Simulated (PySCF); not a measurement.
# CH₈B₂GeO: core binding energies at several levels of theory, part 2 of 3

PySCF 2.14.0. Atoms count from 0.

**6. Core holes by ΔSCF: PBE, X2C**

Job settings and geometry (Å):

```
{"job": {"kind": "xps", "xc": "PBE"}, "charge": 0, "multiplicity": 1}
B     -1.788365    -0.067083     1.047611
C     -1.241416    -0.018192    -0.395453
B     -0.115113     1.109090    -0.353160
O      1.170359     0.873629    -0.032867
Ge     2.093323    -0.589658     0.466229
H     -1.318928    -0.836468     1.860074
H     -2.640375     0.706190     1.424575
H     -1.998579     0.335248    -1.112647
H     -0.790845    -0.972214    -0.711860
H     -0.401924     2.262902    -0.603833
H      3.189564    -0.758546    -0.593333
H      1.158798    -1.808059     0.524917
H      2.673425    -0.249361     1.843916
```

Level: delta-SCF UKS PBE, pcX-2 on the ionised atom, pcseg-1 elsewhere, spin-free X2C.

The program printed:

```text
ground state, core basis on atom 0 (B), 154 functions
  cycle   1  E = -2261.23329183  |g| = 7.98e-01
  cycle   2  E = -2260.44436528  |g| = 2.03e+00
  cycle   3  E = -2261.34846922  |g| = 3.19e-01
  cycle   4  E = -2261.37263006  |g| = 1.05e-01
  cycle   5  E = -2261.37520007  |g| = 2.75e-02
  cycle   6  E = -2261.37543259  |g| = 8.90e-03
  cycle   7  E = -2261.37545586  |g| = 1.76e-03
  cycle   8  E = -2261.37545599  |g| = 5.18e-04
  cycle   9  E = -2261.37545526  |g| = 8.90e-05
  E(ground) = -2261.37992604 Eh
hole in B 1s of atom 0
  cycle   1  E = -2253.78696300  |g| = 1.16e+00
  cycle   2  E = -2251.72368800  |g| = 2.09e+00
  cycle   3  E = -2253.92915152  |g| = 7.54e-01
  cycle   4  E = -2254.10343809  |g| = 5.28e-01
  cycle   5  E = -2254.18021135  |g| = 2.31e-01
  cycle   6  E = -2254.21047609  |g| = 9.09e-02
  cycle   7  E = -2254.21605532  |g| = 3.85e-02
  cycle   8  E = -2254.21659998  |g| = 2.36e-02
  cycle   9  E = -2254.21702441  |g| = 5.38e-03
  cycle  10  E = -2254.21705616  |g| = 2.44e-03
  cycle  11  E = -2254.21705827  |g| = 6.00e-04
  cycle  12  E = -2254.21705767  |g| = 2.48e-04
  E(ion) = -2254.22152087 Eh   <S^2> = 0.9512   hole on atom = 1.000   binding energy = 194.790 eV
ground state, core basis on atom 1 (C), 154 functions
  cycle   1  E = -2261.38130018  |g| = 7.16e-02
  cycle   2  E = -2261.38125374  |g| = 1.78e-02
  cycle   3  E = -2261.38113514  |g| = 2.86e-02
  cycle   4  E = -2261.38132429  |g| = 6.34e-03
  cycle   5  E = -2261.38133355  |g| = 5.70e-04
  cycle   6  E = -2261.38133383  |g| = 1.89e-04
  E(ground) = -2261.38570116 Eh
hole in C 1s of atom 1
  cycle   1  E = -2250.19841220  |g| = 1.53e+00
  cycle   2  E = -2249.19237245  |g| = 2.05e+00
  cycle   3  E = -2250.65355427  |g| = 5.07e-01
  cycle   4  E = -2250.60420279  |g| = 6.23e-01
  cycle   5  E = -2250.75952311  |g| = 6.01e-02
  cycle   6  E = -2250.76111285  |g| = 1.15e-02
  cycle   7  E = -2250.76117249  |g| = 4.27e-03
  cycle   8  E = -2250.76118383  |g| = 7.18e-04
  cycle   9  E = -2250.76118319  |g| = 2.09e-04
  E(ion) = -2250.76555506 Eh   <S^2> = 0.7599   hole on atom = 1.000   binding energy = 288.989 eV
ground state, core basis on atom 2 (B), 154 functions
  cycle   1  E = -2261.37870131  |g| = 5.69e-02
  cycle   2  E = -2261.37866616  |g| = 1.99e-02
  cycle   3  E = -2261.37860131  |g| = 2.70e-02
  cycle   4  E = -2261.37874608  |g| = 8.07e-03
  cycle   5  E = -2261.37875825  |g| = 6.74e-04
  cycle   6  E = -2261.37875809  |g| = 1.65e-04
  E(ground) = -2261.38329795 Eh
hole in B 1s of atom 2
  cycle   1  E = -2253.76780691  |g| = 1.18e+00
  cycle   2  E = -2251.44301868  |g| = 2.09e+00
  cycle   3  E = -2253.87286657  |g| = 7.05e-01
  cycle   4  E = -2254.05591216  |g| = 5.64e-01
  cycle   5  E = -2254.16615258  |g| = 2.39e-01
  cycle   6  E = -2254.18807506  |g| = 5.20e-02
  cycle   7  E = -2254.18967383  |g| = 8.22e-03
  cycle   8  E = -2254.18971127  |g| = 3.70e-03
  cycle   9  E = -2254.18971956  |g| = 1.43e-03
  cycle  10  E = -2254.18972046  |g| = 5.11e-04
  cycle  11  E = -2254.18972090  |g| = 2.19e-04
  E(ion) = -2254.19423414 Eh   <S^2> = 0.7753   hole on atom = 1.000   binding energy = 195.624 eV
ground state, core basis on atom 3 (O), 154 functions
  cycle   1  E = -2261.41124672  |g| = 1.20e-01
  cycle   2  E = -2261.40884390  |g| = 1.23e-01
  cycle   3  E = -2261.40986572  |g| = 1.00e-01
  cycle   4  E = -2261.41167560  |g| = 7.16e-03
  cycle   5  E = -2261.41168897  |g| = 1.69e-03
  cycle   6  E = -2261.41168650  |g| = 3.64e-04
  E(ground) = -2261.41624888 Eh
hole in O 1s of atom 3
  cycle   1  E = -2240.83243994  |g| = 2.26e+00
  cycle   2  E = -2239.88773587  |g| = 2.53e+00
  cycle   3  E = -2241.57404299  |g| = 4.85e-01
  cycle   4  E = -2241.60873920  |g| = 3.35e-01
  cycle   5  E = -2241.67468219  |g| = 7.51e-02
  cycle   6  E = -2241.67734661  |g| = 1.14e-02
  cycle   7  E = -2241.67741432  |g| = 2.93e-03
  cycle   8  E = -2241.67741996  |g| = 4.63e-04
  E(ion) = -2241.68193338 Eh   <S^2> = 0.7569   hole on atom = 1.000   binding energy = 536.998 eV
```

Run time: 19 s. Hardware: 1 thread of Arm Neoverse V1, shared host; peak memory 0.53 GiB.

The holes in one table. −ε is the ground-state orbital energy:

| hole | stands for | environment | ΔSCF (eV) | −ε (eV) | ⟨S²⟩ |
| --- | --- | --- | --- | --- | --- |
| B1s on B0 | B0 | boron bonded to C, 2 H | 194.79 (doubtful) | 177.1 | 0.951 |
| C1s on C1 | C1 | sp3 CH2 bonded to 2 B | 288.99 | 268.4 | 0.760 |
| B1s on B2 | B2 | boron bonded to C, O, H | 195.62 | 177.7 | 0.775 |
| O1s on O3 | O3 | oxygen bonded to B, Ge | 537.00 | 511.0 | 0.757 |

Doubtful: the ion did not converge, its hole moved, or its ⟨S²⟩ is well above 0.75.

**7. X-ray photoelectron lines: HF, X2C**

Same as in step 6 but for these lines:

```diff
@@ -1,2 +1,2 @@
-{"job": {"kind": "xps", "xc": "PBE"}, "charge": 0, "multiplicity": 1}
+{"job": {"kind": "xps", "xc": "HF"}, "charge": 0, "multiplicity": 1}
 B     -1.788365    -0.067083     1.047611
```

Level: delta-SCF UKS HF, pcX-2 on the ionised atom, pcseg-1 elsewhere, spin-free X2C.

The program printed:

```text
ground state, core basis on atom 0 (B), 154 functions
  cycle   1  E = -2259.06900293  |g| = 5.62e-01
  cycle   2  E = -2259.13754295  |g| = 3.45e-01
  cycle   3  E = -2259.16065938  |g| = 7.55e-02
  cycle   4  E = -2259.16253141  |g| = 1.02e-02
  cycle   5  E = -2259.16259024  |g| = 2.81e-03
  cycle   6  E = -2259.16259737  |g| = 8.99e-04
  cycle   7  E = -2259.16259814  |g| = 2.59e-04
  E(ground) = -2259.16259814 Eh
hole in B 1s of atom 0
  cycle   1  E = -2251.55728016  |g| = 1.14e+00
  cycle   2  E = -2251.82713808  |g| = 5.02e-01
  cycle   3  E = -2251.94343125  |g| = 1.40e-01
  cycle   4  E = -2251.95346728  |g| = 3.18e-02
  cycle   5  E = -2251.95440204  |g| = 1.61e-02
  cycle   6  E = -2251.95484337  |g| = 9.43e-03
  cycle   7  E = -2251.95502411  |g| = 4.97e-03
  cycle   8  E = -2251.95510532  |g| = 2.71e-03
  cycle   9  E = -2251.95514038  |g| = 1.97e-03
  cycle  10  E = -2251.95516817  |g| = 1.38e-03
  cycle  11  E = -2251.95518715  |g| = 8.05e-04
  cycle  12  E = -2251.95519463  |g| = 3.66e-04
  E(ion) = -2251.95519463 Eh   <S^2> = 0.8040   hole on atom = 1.000   binding energy = 196.123 eV
ground state, core basis on atom 1 (C), 154 functions
  cycle   1  E = -2259.16943288  |g| = 2.39e-02
  cycle   2  E = -2259.16947606  |g| = 2.60e-03
  cycle   3  E = -2259.16947784  |g| = 9.48e-04
  cycle   4  E = -2259.16947808  |g| = 2.65e-04
  E(ground) = -2259.16947808 Eh
hole in C 1s of atom 1
  cycle   1  E = -2247.97897079  |g| = 1.50e+00
  cycle   2  E = -2248.34613495  |g| = 7.46e-01
  cycle   3  E = -2248.52875095  |g| = 1.04e-01
  cycle   4  E = -2248.53288757  |g| = 2.89e-02
  cycle   5  E = -2248.53336460  |g| = 1.51e-02
  cycle   6  E = -2248.53370999  |g| = 7.24e-03
  cycle   7  E = -2248.53383525  |g| = 1.71e-03
  cycle   8  E = -2248.53384122  |g| = 5.15e-04
  cycle   9  E = -2248.53384165  |g| = 2.07e-04
  E(ion) = -2248.53384165 Eh   <S^2> = 0.7793   hole on atom = 1.000   binding energy = 289.410 eV
ground state, core basis on atom 2 (B), 154 functions
  cycle   1  E = -2259.16754055  |g| = 2.69e-02
  cycle   2  E = -2259.16765175  |g| = 4.77e-03
  cycle   3  E = -2259.16765749  |g| = 2.11e-03
  cycle   4  E = -2259.16765852  |g| = 4.73e-04
  E(ground) = -2259.16765852 Eh
hole in B 1s of atom 2
  cycle   1  E = -2251.54301791  |g| = 1.15e+00
  cycle   2  E = -2251.83261661  |g| = 4.95e-01
  cycle   3  E = -2251.93127665  |g| = 1.42e-01
  cycle   4  E = -2251.93932900  |g| = 4.60e-02
  cycle   5  E = -2251.94041631  |g| = 1.51e-02
  cycle   6  E = -2251.94081999  |g| = 9.26e-03
  cycle   7  E = -2251.94105640  |g| = 5.96e-03
  cycle   8  E = -2251.94119372  |g| = 4.11e-03
  cycle   9  E = -2251.94129136  |g| = 2.65e-03
  cycle  10  E = -2251.94134254  |g| = 1.40e-03
  cycle  11  E = -2251.94135662  |g| = 5.44e-04
  cycle  12  E = -2251.94135814  |g| = 1.70e-04
  E(ion) = -2251.94135814 Eh   <S^2> = 0.8026   hole on atom = 1.000   binding energy = 196.638 eV
ground state, core basis on atom 3 (O), 154 functions
  cycle   1  E = -2259.20474062  |g| = 3.83e-02
  cycle   2  E = -2259.20488649  |g| = 1.10e-02
  cycle   3  E = -2259.20490283  |g| = 6.36e-03
  cycle   4  E = -2259.20490940  |g| = 5.03e-04
  cycle   5  E = -2259.20490955  |g| = 1.63e-04
  E(ground) = -2259.20490955 Eh
hole in O 1s of atom 3
  cycle   1  E = -2238.63583698  |g| = 2.21e+00
  cycle   2  E = -2239.16514740  |g| = 1.19e+00
  cycle   3  E = -2239.46727714  |g| = 9.97e-02
  cycle   4  E = -2239.47024171  |g| = 2.05e-02
  cycle   5  E = -2239.47059534  |g| = 1.03e-02
  cycle   6  E = -2239.47070619  |g| = 3.38e-03
  cycle   7  E = -2239.47071928  |g| = 9.68e-04
  cycle   8  E = -2239.47072027  |g| = 2.81e-04
  E(ion) = -2239.47072027 Eh   <S^2> = 0.7685   hole on atom = 1.000   binding energy = 536.995 eV
```

Run time: 24 s. Hardware: 1 thread of Arm Neoverse V1, shared host; peak memory 0.58 GiB.

Binding energies by hole, beside the orbital energy of the ground state; the difference holds orbital relaxation and, for a density functional, its self-interaction error:

| hole | stands for | environment | ΔSCF (eV) | −ε (eV) | ⟨S²⟩ |
| --- | --- | --- | --- | --- | --- |
| B1s on B0 | B0 | boron bonded to C, 2 H | 196.12 | 207.0 | 0.804 |
| C1s on C1 | C1 | sp3 CH2 bonded to 2 B | 289.41 | 304.5 | 0.779 |
| B1s on B2 | B2 | boron bonded to C, O, H | 196.64 | 207.5 | 0.803 |
| O1s on O3 | O3 | oxygen bonded to B, Ge | 536.99 | 559.7 | 0.769 |

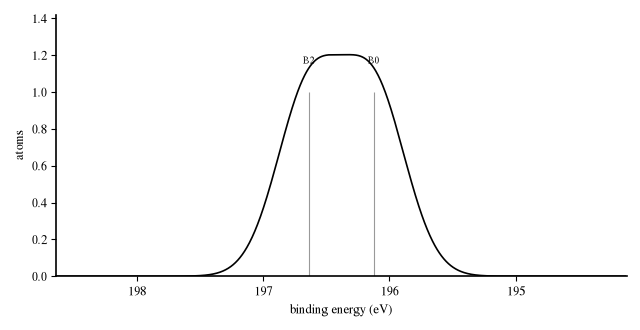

The B1s photoelectron lines, weighted by the number of atoms. Lines are broadened to a width of 0.60 eV (Gaussian).

**8. Core-electron binding energies: SCAN, X2C**

Same as in step 7 but for these lines:

```diff
@@ -1,2 +1,2 @@
-{"job": {"kind": "xps", "xc": "HF"}, "charge": 0, "multiplicity": 1}
+{"job": {"kind": "xps", "basis": "pcX-1"}, "charge": 0, "multiplicity": 1}
 B     -1.788365    -0.067083     1.047611
```

Method: delta-SCF UKS SCAN, pcX-1 on the ionised atom, pcseg-1 elsewhere, spin-free X2C.

The program printed:

```text
ground state, core basis on atom 0 (B), 133 functions
  cycle   1  E = -2261.66966220  |g| = 7.40e-01
  cycle   2  E = -2261.24794515  |g| = 1.58e+00
  cycle   3  E = -2261.77244211  |g| = 2.63e-01
  cycle   4  E = -2261.78905149  |g| = 5.59e-02
  cycle   5  E = -2261.78985823  |g| = 1.60e-02
  cycle   6  E = -2261.78993040  |g| = 5.15e-03
  cycle   7  E = -2261.78993953  |g| = 1.08e-03
  cycle   8  E = -2261.78994247  |g| = 3.80e-04
  E(ground) = -2261.92935624 Eh
hole in B 1s of atom 0
  cycle   1  E = -2254.18301521  |g| = 1.15e+00
  cycle   2  E = -2252.44843810  |g| = 1.90e+00
  cycle   3  E = -2254.33834900  |g| = 6.99e-01
  cycle   4  E = -2254.53762054  |g| = 3.76e-01
  cycle   5  E = -2254.57130558  |g| = 2.01e-01
  cycle   6  E = -2254.59724695  |g| = 5.60e-02
  cycle   7  E = -2254.59940818  |g| = 3.05e-02
  cycle   8  E = -2254.60020116  |g| = 2.50e-02
  cycle   9  E = -2254.60071747  |g| = 1.88e-02
  cycle  10  E = -2254.60101532  |g| = 1.09e-02
  cycle  11  E = -2254.60110637  |g| = 1.95e-03
  cycle  12  E = -2254.60110835  |g| = 6.98e-04
  cycle  13  E = -2254.60110721  |g| = 3.37e-04
  E(ion) = -2254.74070762 Eh   <S^2> = 1.0673   hole on atom = 1.000   binding energy = 195.613 eV
ground state, core basis on atom 1 (C), 133 functions
  cycle   1  E = -2261.79109378  |g| = 3.03e-02
  cycle   2  E = -2261.79093546  |g| = 3.64e-02
  cycle   3  E = -2261.79126227  |g| = 5.41e-03
  cycle   4  E = -2261.79126350  |g| = 5.53e-03
  cycle   5  E = -2261.79126804  |g| = 7.21e-04
  cycle   6  E = -2261.79126791  |g| = 1.05e-04
  E(ground) = -2261.92970848 Eh
hole in C 1s of atom 1
  cycle   1  E = -2250.58016481  |g| = 1.51e+00
  cycle   2  E = -2249.98621094  |g| = 1.75e+00
  cycle   3  E = -2251.06869923  |g| = 4.34e-01
  cycle   4  E = -2251.06805541  |g| = 4.39e-01
  cycle   5  E = -2251.14402955  |g| = 4.94e-02
  cycle   6  E = -2251.14502967  |g| = 6.39e-03
  cycle   7  E = -2251.14505498  |g| = 2.98e-03
  cycle   8  E = -2251.14505812  |g| = 8.76e-04
  cycle   9  E = -2251.14505799  |g| = 3.90e-04
  E(ion) = -2251.28140818 Eh   <S^2> = 0.7646   hole on atom = 1.000   binding energy = 289.755 eV
ground state, core basis on atom 2 (B), 133 functions
  cycle   1  E = -2261.79068788  |g| = 3.58e-02
  cycle   2  E = -2261.79041441  |g| = 4.39e-02
  cycle   3  E = -2261.79092573  |g| = 8.29e-03
  cycle   4  E = -2261.79093177  |g| = 6.95e-03
  cycle   5  E = -2261.79093906  |g| = 4.18e-04
  E(ground) = -2261.93023354 Eh
hole in B 1s of atom 2
  cycle   1  E = -2254.16123293  |g| = 1.17e+00
  cycle   2  E = -2252.18092489  |g| = 1.88e+00
  cycle   3  E = -2254.30284311  |g| = 6.38e-01
  cycle   4  E = -2254.48232053  |g| = 4.52e-01
  cycle   5  E = -2254.55210641  |g| = 2.06e-01
  cycle   6  E = -2254.56874754  |g| = 3.72e-02
  cycle   7  E = -2254.56950178  |g| = 8.45e-03
  cycle   8  E = -2254.56955353  |g| = 4.28e-03
  cycle   9  E = -2254.56957096  |g| = 1.93e-03
  cycle  10  E = -2254.56957154  |g| = 1.11e-03
  cycle  11  E = -2254.56957296  |g| = 4.10e-04
  E(ion) = -2254.70959931 Eh   <S^2> = 0.7846   hole on atom = 1.000   binding energy = 196.483 eV
ground state, core basis on atom 3 (O), 133 functions
  cycle   1  E = -2261.79606590  |g| = 2.98e-02
  cycle   2  E = -2261.79576221  |g| = 4.59e-02
  cycle   3  E = -2261.79613269  |g| = 1.10e-02
  cycle   4  E = -2261.79615186  |g| = 3.38e-03
  cycle   5  E = -2261.79615414  |g| = 2.71e-04
  E(ground) = -2261.93154854 Eh
hole in O 1s of atom 3
  cycle   1  E = -2241.18443520  |g| = 2.23e+00
  cycle   2  E = -2240.63725707  |g| = 2.22e+00
  cycle   3  E = -2241.94728636  |g| = 4.34e-01
  cycle   4  E = -2241.99431620  |g| = 2.01e-01
  cycle   5  E = -2242.01794616  |g| = 4.86e-02
  cycle   6  E = -2242.01915125  |g| = 8.01e-03
  cycle   7  E = -2242.01918722  |g| = 2.37e-03
  cycle   8  E = -2242.01919034  |g| = 7.52e-04
  cycle   9  E = -2242.01919061  |g| = 2.01e-04
  E(ion) = -2242.15658820 Eh   <S^2> = 0.7623   hole on atom = 1.000   binding energy = 538.104 eV
```

Run time: 25 s. Hardware: 1 thread of Arm Neoverse V1, shared host; peak memory 0.43 GiB.

The holes in one table. −ε is the ground-state orbital energy:

| hole | stands for | environment | ΔSCF (eV) | −ε (eV) | ⟨S²⟩ |
| --- | --- | --- | --- | --- | --- |
| B1s on B0 | B0 | boron bonded to C, 2 H | 195.61 (doubtful) | 180.0 | 1.067 |
| C1s on C1 | C1 | sp3 CH2 bonded to 2 B | 289.76 | 272.7 | 0.765 |
| B1s on B2 | B2 | boron bonded to C, O, H | 196.48 | 180.7 | 0.785 |
| O1s on O3 | O3 | oxygen bonded to B, Ge | 538.10 | 516.8 | 0.762 |

Doubtful: the ion did not converge, its hole moved, or its ⟨S²⟩ is well above 0.75.

**9. X-ray photoelectron lines: SCAN, X2C**

Same as in step 8 but for these lines:

```diff
@@ -1,2 +1,2 @@
-{"job": {"kind": "xps", "basis": "pcX-1"}, "charge": 0, "multiplicity": 1}
+{"job": {"kind": "xps", "basis": "def2-TZVP"}, "charge": 0, "multiplicity": 1}
 B     -1.788365    -0.067083     1.047611
```

Method: delta-SCF UKS SCAN, def2-TZVP on the ionised atom, pcseg-1 elsewhere, spin-free X2C.

The program printed:

```text
ground state, core basis on atom 0 (B), 140 functions
  cycle   1  E = -2261.68076099  |g| = 7.44e-01
  cycle   2  E = -2261.25899493  |g| = 1.58e+00
  cycle   3  E = -2261.78442897  |g| = 2.66e-01
  cycle   4  E = -2261.80140712  |g| = 5.67e-02
  cycle   5  E = -2261.80225922  |g| = 1.53e-02
  cycle   6  E = -2261.80232593  |g| = 5.29e-03
  cycle   7  E = -2261.80233626  |g| = 1.19e-03
  cycle   8  E = -2261.80233666  |g| = 3.97e-04
  E(ground) = -2261.94176409 Eh
hole in B 1s of atom 0
  cycle   1  E = -2254.19171149  |g| = 1.13e+00
  cycle   2  E = -2252.51384397  |g| = 1.75e+00
  cycle   3  E = -2254.29002994  |g| = 7.51e-01
  cycle   4  E = -2254.54226567  |g| = 3.12e-01
  cycle   5  E = -2254.56795335  |g| = 2.02e-01
  cycle   6  E = -2254.59334550  |g| = 6.34e-02
  cycle   7  E = -2254.59610441  |g| = 2.64e-02
  cycle   8  E = -2254.59693583  |g| = 1.92e-02
  cycle   9  E = -2254.59750667  |g| = 1.80e-02
  cycle  10  E = -2254.59778570  |g| = 1.53e-02
  cycle  11  E = -2254.59798637  |g| = 4.42e-03
  cycle  12  E = -2254.59799871  |g| = 1.23e-03
  cycle  13  E = -2254.59800139  |g| = 4.04e-04
  E(ion) = -2254.73811401 Eh   <S^2> = 1.0549   hole on atom = 1.000   binding energy = 196.021 eV
ground state, core basis on atom 1 (C), 140 functions
  cycle   1  E = -2261.80905833  |g| = 1.60e-02
  cycle   2  E = -2261.80901710  |g| = 1.94e-02
  cycle   3  E = -2261.80912300  |g| = 3.52e-03
  cycle   4  E = -2261.80912069  |g| = 3.31e-03
  cycle   5  E = -2261.80912334  |g| = 2.37e-04
  E(ground) = -2261.94780509 Eh
hole in C 1s of atom 1
  cycle   1  E = -2250.59671884  |g| = 1.47e+00
  cycle   2  E = -2250.01907018  |g| = 1.62e+00
  cycle   3  E = -2251.05011758  |g| = 4.80e-01
  cycle   4  E = -2251.07335328  |g| = 4.35e-01
  cycle   5  E = -2251.14782611  |g| = 4.43e-02
  cycle   6  E = -2251.14868116  |g| = 7.29e-03
  cycle   7  E = -2251.14871045  |g| = 3.08e-03
  cycle   8  E = -2251.14871529  |g| = 1.01e-03
  cycle   9  E = -2251.14871532  |g| = 3.77e-04
  E(ion) = -2251.28503158 Eh   <S^2> = 0.7638   hole on atom = 1.000   binding energy = 290.149 eV
ground state, core basis on atom 2 (B), 140 functions
  cycle   1  E = -2261.80692325  |g| = 3.14e-02
  cycle   2  E = -2261.80671860  |g| = 3.91e-02
  cycle   3  E = -2261.80709520  |g| = 9.89e-03
  cycle   4  E = -2261.80710952  |g| = 4.87e-03
  cycle   5  E = -2261.80711417  |g| = 5.53e-04
  cycle   6  E = -2261.80711546  |g| = 1.12e-04
  E(ground) = -2261.94631404 Eh
hole in B 1s of atom 2
  cycle   1  E = -2254.17543111  |g| = 1.14e+00
  cycle   2  E = -2252.24811821  |g| = 1.74e+00
  cycle   3  E = -2254.23115782  |g| = 7.14e-01
  cycle   4  E = -2254.49594085  |g| = 4.16e-01
  cycle   5  E = -2254.54884321  |g| = 2.41e-01
  cycle   6  E = -2254.57156732  |g| = 4.28e-02
  cycle   7  E = -2254.57261973  |g| = 9.11e-03
  cycle   8  E = -2254.57268106  |g| = 3.73e-03
  cycle   9  E = -2254.57269786  |g| = 1.99e-03
  cycle  10  E = -2254.57270188  |g| = 1.24e-03
  cycle  11  E = -2254.57270401  |g| = 3.79e-04
  E(ion) = -2254.71322151 Eh   <S^2> = 0.7786   hole on atom = 1.000   binding energy = 196.822 eV
ground state, core basis on atom 3 (O), 140 functions
  cycle   1  E = -2261.83728134  |g| = 7.59e-02
  cycle   2  E = -2261.83284783  |g| = 1.71e-01
  cycle   3  E = -2261.83827898  |g| = 8.02e-03
  cycle   4  E = -2261.83828566  |g| = 2.17e-03
  cycle   5  E = -2261.83829124  |g| = 5.72e-04
  cycle   6  E = -2261.83829186  |g| = 1.13e-04
  E(ground) = -2261.97411633 Eh
hole in O 1s of atom 3
  cycle   1  E = -2241.22411716  |g| = 2.15e+00
  cycle   2  E = -2240.71825804  |g| = 2.00e+00
  cycle   3  E = -2241.94021099  |g| = 5.01e-01
  cycle   4  E = -2242.01863415  |g| = 1.94e-01
  cycle   5  E = -2242.04006540  |g| = 5.89e-02
  cycle   6  E = -2242.04184028  |g| = 5.48e-03
  cycle   7  E = -2242.04185568  |g| = 2.57e-03
  cycle   8  E = -2242.04185513  |g| = 6.65e-04
  cycle   9  E = -2242.04185751  |g| = 2.12e-04
  E(ion) = -2242.17964858 Eh   <S^2> = 0.7620   hole on atom = 1.000   binding energy = 538.635 eV
```

It took 28 s on 1 thread of Arm Neoverse V1, shared host; peak memory 0.44 GiB.

The holes in one table. −ε is the ground-state orbital energy:

| hole | stands for | environment | ΔSCF (eV) | −ε (eV) | ⟨S²⟩ |
| --- | --- | --- | --- | --- | --- |
| B1s on B0 | B0 | boron bonded to C, 2 H | 196.02 (doubtful) | 180.2 | 1.055 |
| C1s on C1 | C1 | sp3 CH2 bonded to 2 B | 290.15 | 272.7 | 0.764 |
| B1s on B2 | B2 | boron bonded to C, O, H | 196.82 | 180.7 | 0.779 |
| O1s on O3 | O3 | oxygen bonded to B, Ge | 538.63 | 516.9 | 0.762 |

Doubtful: the ion did not converge, its hole moved, or its ⟨S²⟩ is well above 0.75.

(Continued in part 3 of 3.)
